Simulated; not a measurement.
The compound is VO2 (1T sheet).

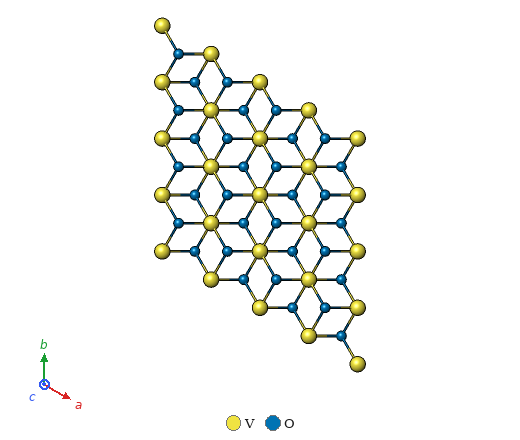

The structure (vanadium yellow, oxygen blue). 4×4×1 cells are drawn. Some periodic images of atoms are drawn too.

The cell holds 3 atoms: 1 V and 2 O. Cell: a = 2.785 Å, b = 2.785 Å, c = 28.557 Å, α = 90.0°, β = 90.0°, γ = 120.0°. Vacuum lies along c.

```xyz
3
Lattice="0.0000 1.9692 1.9692 1.9692 -1.9692 0.0000 16.4876 16.4876 -16.4876" Properties=species:S:1:pos:R:3
V     5.3055    5.3055   -5.3055
O     7.2061    5.2369   -5.2369
O     5.3740    5.3740   -3.4048
```

The structure was relaxed with LDA. The structure was generated from a model, not taken from a measurement. The runs that relaxed it are not among those shown. The program's search for lower electronic states was switched off, so nothing shows that the state found is the lowest. PAW set soft_2, made with PBE.

A constrained-RPA run (non-magnetic LDA; V t2g + anion p, bands v7 to c2, 6×6×1 mesh, medium accuracy) builds 9 functions on bands 9.0 eV wide, with 13.0 electrons in the window. The bare on-site interaction is 19.7 eV and the bare J 0.75 eV.

**Question.** What U and J survive the screening?

On the V t2g shell, U = 7.53 eV (38 % of the bare value), U′ = 6.34 eV, J = 0.60 eV.

The parent state is non-magnetic and the interaction static (zero frequency); U depends on the window and the orbitals, so it belongs to this model alone. A window that holds the anion p bands defines a model with explicit ligands; its U belongs to that model and is not the U of DFT+U.

Run time: 2.7 min on 4 threads of Arm Neoverse V1, shared host (SCF and constrained RPA, LDA, VO2, 3 atoms, k-mesh 12×12×1, cutoff 420 eV, screening k-mesh 6×6×1).

[Paths, hosts, dates, memory and timing lines, banners, echoed tables and standing remarks are left out of the program output.]

[Logs are printed without paths, hosts, clocks, repeated set-up lines and the standing remarks that a program may print on its own settings, such as how far it seeks lower states.]

[Runs of the session that timed out or met a known fault of the program may be left out.]

[Hosts, paths, dates, database ids (printed as entryN), source tags and the programs' standing remarks are cut or masked in the printed files.]
